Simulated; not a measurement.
# Scatterers in a linear C chain, part 2 of 5

Which defect blocks the current most, and in which spin?

DFT RPBE, plane waves, PAW; relaxation of a chain's period (the session's first sound run).

So far. Step 2 (Relaxing the period): The cell's length comes to 1.287 Å with no moment.

## 3. The wire at its relaxed period

This step: DFT RPBE, plane waves, PAW; channels and complex bands of a perfect chain.

At the relaxed period the Bloch states of the perfect chain are found at each energy: those that move forward count the open channels, and those that decay describe how a disturbance dies away inside the wire itself. An energy step of 0.035 eV is under the 0.039 eV that the program asks for its thermal average at 300 K.

input.yaml reads:

```yaml
crystal:
  lattice:
    - [7.5, 0.0, 0.0]
    - [0.0, 7.5, 0.0]
    - [0.0, 0.0, 1.2867277183]
  atoms:
    - { symbol: C, position: [0.5, 0.5, 0.0] }
kpoints:
  mp_grid: { grid: [1, 1, 63] }
scf:
  occupations: { method: fermi_dirac, width: 0.05 }
hamiltonian:
  xc: rpbe
output:
  transmission:
    e_range: [-2, 2]
    de: 0.035
    kmesh: [1, 1]
    reduced_basis: true
    leads: [[0, 0]]
```

Run with:

```console
$ dft run input.yaml --threads 4 --pin off --max-ram 8192MiB --backend cpu --events-out ev --progress --plain --runs-dir out
```

Numbers of over 12 decimals in the logs are rounded to 6 here.

Output:

```text
[...]
Crystal: 1 atoms, lattice volume = 72.378 Å³
Basis set: ecut = 420 eV, 1405 PW (Γ)
Bands: 6, of which v1, the nominal top of the filled ones, is band 2 counted from 1 (1 counted from 0)
Symmetry: 16 space group operations
[...]
k-points: 32 of 63
[...]
SCF iter   1: F=—  HF=-251.361699 eV  |F-HF|=—  |Δ(HF+E_count)|=         —  Δρ=2.56e-3  dr2=1.70e-3  ethr=1.77e-3  ⟨swp⟩=5.5  Hψ=1633  notcnv=0
[...]
SCF iter   6: F=-251.361294 eV  HF=-251.361294 eV  |F-HF|=5.71e-11  |Δ(HF+E_count)|=   4.34e-9  Δρ=1.67e-7  dr2=1.14e-11  ethr=5.01e-11  ⟨swp⟩=2.8  Hψ=767  notcnv=0
SCF 1 converged in 6 iterations: F = -251.361294 eV  dr2 = 1.14e-11
[...]
transmission: 2 of 12 steps passed
transmission: 4 of 12 steps passed
[...]
transmission: 12 of 12 steps passed
SCF converged after 6 iterations
Free energy (F): -251.361294 eV
[...]
Internal energy: -251.357723 eV  (E = F + TS)
E sigma→0 (E₀):  -251.359508 eV
Entropy (-TS):   -0.003571 eV (-3.571 meV/atom)
Fermi energy:    -3.622392 eV
[...]
--- Band table (eV; the first three rows and the last of 32) ---
[...]
--- Transmission ---
  basis      : 497 plane waves across, 2 finite elements along
  points     : 1, standing for a mesh of 1 x 1
  filling    : by the input's occupations and mesh, since the crystals that have channels conduct as metals do. If one of these is a semiconductor, that mesh has misplaced its level
  energies   : 115 from -2.000000 to 1.990000 eV about the Fermi level, 0.035000 eV apart; the leads are filled to 0.000000 eV, and channels, transmission and decay are at -0.005000 eV
  crystal 0  : C1, at the sites [0, 0], period 1.2867 Å: whole cells are its period
    offset         : up to 0.0000 Å between an atom of the period and one for which it stands
    filled         : 111.2 meV over the level at which it is neutral
    channels       : 2.000000e0 a spin
    conductance    : 2.7549e14 S/m² at 300 K; may be off by some 0.0 % by where its bands' edges are placed, 0.0 % from the distance to neutral
```

Wall time 4 s (4 threads of Arm Neoverse V1, shared host); peak memory 0.33 GiB.

The column dr2 measures how far the density is from self-consistency, as an energy; F and HF (Harris–Foulkes) agree once it is small.

This step gave:

```
energy at zero smearing                                  : -251.3595 eV
channels at the energy nearest the Fermi level, one spin : 2
conductance of the lead as this run defines it           : 2.000 G₀
band gap                                                 : 0 eV
```

The open channels of the lead, one spin stays at 2 for energy from -2 to 1.99 eV.

The slowest values at each energy, most degenerate partners merged, listed up to 1.5 1/Å. Table of Im kz of the slowest decaying states by energy, zero at the Fermi level:

```
energy (eV)  decay 1 (Å⁻¹)  decay 2 (Å⁻¹)  decay 3 (Å⁻¹)  decay 4 (Å⁻¹)
     -2.000          0.842           1.25           1.45           1.50
     -1.510          0.845           1.20           1.41           1.45
     -0.985          0.845           1.14           1.36           1.40
     -0.495          0.842           1.08           1.31           1.36
     -0.005          0.837           1.01           1.26           1.31
      0.485          0.830          0.947           1.21           1.26
      1.010          0.819          0.869           1.15           1.20
      1.500          0.789          0.806           1.09           1.15
```

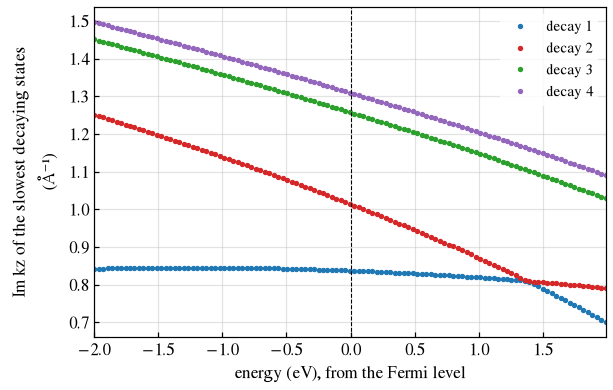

Im kz of the slowest decaying states against energy.

By hand: the program gives 2.7549 × 10^14 S/m² over the cell's cross-section of 56.25 Å² = 5.625 × 10^-19 m², so one cell conducts 1.550 × 10^-4 S. Divided by G0 = 2e²/h = 7.748 × 10^-5 S this is 2.00 G0, a resistance of 6.45 kΩ.

At the computed energy nearest the Fermi level there are 2 channels a spin, and the thermal average gives 2.00 G₀.

## 4. Relaxation of the scattering region, defect one C replaced by Al

This step: DFT RPBE, plane waves, PAW; relaxation of a junction in a chain, ends held.

System of this step: linear C chain, one C replaced by Al. The cell holds 16 atoms: 15 C and 1 Al. Cell: a = 7.500 Å, b = 7.500 Å, c = 21.398 Å, α = 90.0°, β = 90.0°, γ = 90.0°. Regions: held atoms, 7 atoms (7 C); free atoms, 9 atoms (8 C and 1 Al). Vacuum lies along a and b. The structure's axis is c.

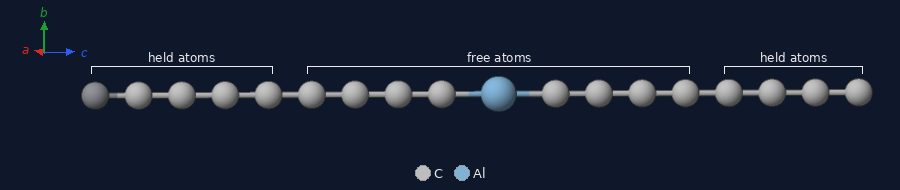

The cell of this step (carbon light grey, aluminium light blue). Some periodic images of atoms are drawn too.

9 atoms at the defect are free to relax, while 7 stay where the perfect chain has them, so that the ends still repeat as a lead.

input.yaml reads:

```yaml
crystal:
  lattice:
    - [7.5, 0.0, 0.0]
    - [0.0, 7.5, 0.0]
    - [0.0, 0.0, 21.3976434934]
  atoms:
    - { symbol: C, position: [0.5, 0.5, 0.0] }
    - { symbol: C, position: [0.5, 0.5, 0.060134085] }
    - { symbol: C, position: [0.5, 0.5, 0.120268171] }
    - { symbol: C, position: [0.5, 0.5, 0.180402256] }
    - { symbol: C, position: [0.5, 0.5, 0.240536341] }
    - { symbol: C, position: [0.5, 0.5, 0.300670426] }
    - { symbol: C, position: [0.5, 0.5, 0.360804512] }
    - { symbol: C, position: [0.5, 0.5, 0.420938597] }
    - { symbol: Al, position: [0.5, 0.5, 0.5] }
    - { symbol: C, position: [0.5, 0.5, 0.579061403] }
    - { symbol: C, position: [0.5, 0.5, 0.639195488] }
    - { symbol: C, position: [0.5, 0.5, 0.699329574] }
    - { symbol: C, position: [0.5, 0.5, 0.759463659] }
    - { symbol: C, position: [0.5, 0.5, 0.819597744] }
    - { symbol: C, position: [0.5, 0.5, 0.879731829] }
    - { symbol: C, position: [0.5, 0.5, 0.939865915] }
kpoints:
  mp_grid: { grid: [1, 1, 3] }
scf:
  occupations: { method: fermi_dirac, width: 0.05 }
hamiltonian:
  xc: rpbe
relax:
  constraints: [{ sites: [0, 1, 2, 3, 13, 14, 15] }]
  f_tol: 0.03
  max_steps: 40
```

Output:

```text
[...]
Crystal: 16 atoms, lattice volume = 1203.617 Å³
Basis set: ecut = 420 eV, 23543 PW (Γ), exchange–correlation on 108×108×288 points (8 copies of the dense FFT grid, shifted against one another)
Bands: 48, of which v1, the nominal top of the filled ones, is band 32 counted from 1 (31 counted from 0)
Symmetry: 16 space group operations
[...]
k-points: 2 of 3
[...]
SCF iter   1: F=—  HF=-4308.180645 eV  |F-HF|=—  |Δ(HF+E_count)|=         —  Δρ=3.96e-3  dr2=1.58e-1  ethr=1.77e-3  ⟨swp⟩=14.0  Hψ=736  notcnv=0  defer=8
[...]
SCF iter   7: F=-4308.157037 eV  HF=-4308.157037 eV  |F-HF|=2.50e-7  |Δ(HF+E_count)|=   8.74e-6  Δρ=1.74e-5  dr2=6.61e-6  ethr=3.57e-8  ⟨swp⟩=3.0  Hψ=357  notcnv=0
SCF 1 converged in 7 iterations: F = -4308.157037 eV  dr2 = 6.61e-6
[...]
relax step   1: F+E_penalty+E_count = -4308.15703709 eV  Δ(F+E_penalty+E_count) = +0.000e0 eV  max|allowed force component| = 4.646e0 eV/Å  Δτ_max = 0.0000 Å  (7 SCF iters, dr2 threshold 2.25e-5 eV, accepted)
[...]
SCF iter   6: F=-4308.424891 eV  HF=-4308.424908 eV  |F-HF|=1.66e-5  |Δ(HF+E_count)|=   8.08e-6  Δρ=6.87e-5  dr2=6.83e-5  ethr=1.59e-7  ⟨swp⟩=3.0  Hψ=353  notcnv=0
SCF 2 converged in 6 iterations: F = -4308.424891 eV  dr2 = 6.83e-5
[...]
relax step   2: F+E_penalty+E_count = -4308.42489103 eV  Δ(F+E_penalty+E_count) = -2.679e-1 eV  max|allowed force component| = 1.653e0 eV/Å  Δτ_max = 0.0434 Å  (6 SCF iters, dr2 threshold 1.00e-4 eV, accepted)
SCF iter   1: F=—  HF=-4308.483889 eV  |F-HF|=—  |Δ(HF+E_count)|=         —  Δρ=2.04e-3  dr2=1.20e-1  ethr=1.70e-3  ⟨swp⟩=2.5  Hψ=148  notcnv=0  defer=15
[...]
SCF iter   6: F=-4308.463266 eV  HF=-4308.463270 eV  |F-HF|=4.84e-6  |Δ(HF+E_count)|=   3.33e-6  Δρ=3.03e-5  dr2=1.42e-5  ethr=1.59e-7  ⟨swp⟩=3.0  Hψ=342  notcnv=0
SCF 3 converged in 6 iterations: F = -4308.463266 eV  dr2 = 1.42e-5
[...]
relax step   3: F+E_penalty+E_count = -4308.46326553 eV  Δ(F+E_penalty+E_count) = -3.837e-2 eV  max|allowed force component| = 7.011e-2 eV/Å  Δτ_max = 0.0239 Å  (6 SCF iters, dr2 threshold 1.00e-4 eV, accepted)
SCF iter   1: F=—  HF=-4308.463212 eV  |F-HF|=—  |Δ(HF+E_count)|=         —  Δρ=1.34e-4  dr2=2.33e-4  ethr=5.75e-6  ⟨swp⟩=1.0  Hψ=128  notcnv=0  defer=15
[...]
SCF iter   6: F=-4308.463341 eV  HF=-4308.463341 eV  |F-HF|=3.04e-8  |Δ(HF+E_count)|=   2.63e-8  Δρ=2.18e-6  dr2=9.78e-8  ethr=1.59e-10  ⟨swp⟩=3.0  Hψ=363  notcnv=0
SCF 4 converged in 6 iterations: F = -4308.463341 eV  dr2 = 9.78e-8
[...]
relax step   4: F+E_penalty+E_count = -4308.46334096 eV  Δ(F+E_penalty+E_count) = -7.542e-5 eV  max|allowed force component| = 2.989e-2 eV/Å  Δτ_max = 0.0012 Å  (6 SCF iters, accepted)
SCF converged after 6 iterations
Free energy (F): -4308.463341 eV
[...]
Internal energy: -4308.416827 eV  (E = F + TS)
E sigma→0 (E₀):  -4308.440084 eV
Entropy (-TS):   -0.046514 eV (-2.907 meV/atom)
Fermi energy:    -3.510345 eV
[...]
--- Forces (eV/Å), atoms counted from 1 ---
  atom   1  C      0.00000000    -0.00000000     0.00000000
  atom   2  C      0.00000000     0.00000000    -0.31610631
  atom   3  C     -0.00000000     0.00000000     0.66275722
  atom   4  C      0.00000000     0.00000000    -1.76926345
  atom   5  C     -0.00000000     0.00000000     0.00466789
  atom   6  C      0.00000000     0.00000000    -0.01107418
  atom   7  C      0.00000000     0.00000000     0.02989302
  atom   8  C      0.00000000     0.00000000    -0.00860255
  atom   9  Al     0.00000000    -0.00000000     0.00000000
  atom  10  C      0.00000000     0.00000000     0.00860255
  atom  11  C      0.00000000     0.00000000    -0.02989302
  atom  12  C      0.00000000     0.00000000     0.01107418
  atom  13  C     -0.00000000     0.00000000    -0.00466789
  atom  14  C      0.00000000     0.00000000     1.76926345
  atom  15  C     -0.00000000     0.00000000    -0.66275722
  atom  16  C      0.00000000     0.00000000     0.31610631
  max |Σ_I F_I| component: 5.17e-25 eV/Å
--- Relaxed structure (4 steps of the walk, 4 accepted, 0 SCFs on fresh bases) ---
  F+E_penalty+E_count = -4308.46334096 eV   max|allowed force component| = 2.989e-2 eV/Å
  atoms:
    - { symbol: C, position: [0.5, 0.5, 0.0] }
    - { symbol: C, position: [0.5, 0.5, 0.060134] }
    - { symbol: C, position: [0.5, 0.5, 0.120268171] }
    - { symbol: C, position: [0.5, 0.5, 0.180402256] }
    - { symbol: C, position: [0.5, 0.5, 0.240178] }
    - { symbol: C, position: [0.5, 0.5, 0.298877] }
    - { symbol: C, position: [0.5, 0.5, 0.359282] }
    - { symbol: C, position: [0.5, 0.5, 0.417789] }
    - { symbol: Al, position: [0.5, 0.5, 0.5] }
    - { symbol: C, position: [0.5, 0.5, 0.582211] }
    - { symbol: C, position: [0.5, 0.5, 0.640718] }
    - { symbol: C, position: [0.5, 0.5, 0.701123] }
    - { symbol: C, position: [0.5, 0.5, 0.759822] }
    - { symbol: C, position: [0.5, 0.5, 0.819598] }
    - { symbol: C, position: [0.5, 0.5, 0.879731829] }
    - { symbol: C, position: [0.5, 0.5, 0.939865915] }
```

Run time: 9.1 s. Hardware: 4 threads; peak memory 1.1 GiB; 34 s of CPU time.

Relaxation path:

```
step  energy less that of the first step (eV)  largest force component (eV/Å)
   1                                   0.0000                          4.6458
   2                                  -0.2679                          1.6527
   3                                  -0.3062                          0.0701
   4                                  -0.3063                          0.0299
```

Forces are held to the 16 operations that the run works with; a distortion that breaks them can't arise in this run.

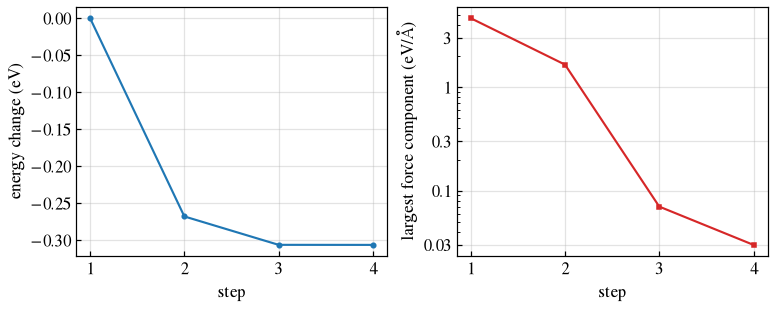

Energy and largest force along the relaxation.

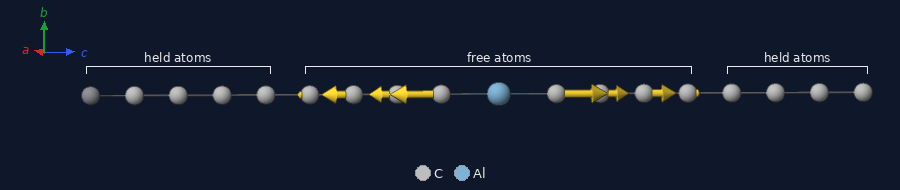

Displacements in the relaxation, exaggerated; the longest in the cell stands for 0.07 Å. Some periodic images of atoms are drawn too.

The atoms that moved most (Å):

```
atom     dx     dy      dz  length
  C8  0.000  0.000  -0.067   0.067
 C10  0.000  0.000   0.067   0.067
 C12  0.000  0.000   0.038   0.038
  C6  0.000  0.000  -0.038   0.038
  C7  0.000  0.000  -0.033   0.033
 C11  0.000  0.000   0.033   0.033
  C5  0.000  0.000  -0.008   0.008
 C13  0.000  0.000   0.008   0.008
```

Numbers from this step:

```yaml
energy_at_zero_smearing: -4308.4401 eV
```

The largest force component on a free atom ends at 0.030 eV/Å, under the limit of 0.03. Al ends nearest to C at 1.76 Å and C at 1.76 Å.

[end of part 2 of 5]

[Logs are printed without paths, hosts, clocks, repeated set-up lines and the standing remarks that a program may print on its own settings, such as how far it seeks lower states.]

[Hosts, paths, dates, database ids (printed as entryN), source tags and the programs' standing remarks are cut or masked in the printed files.]
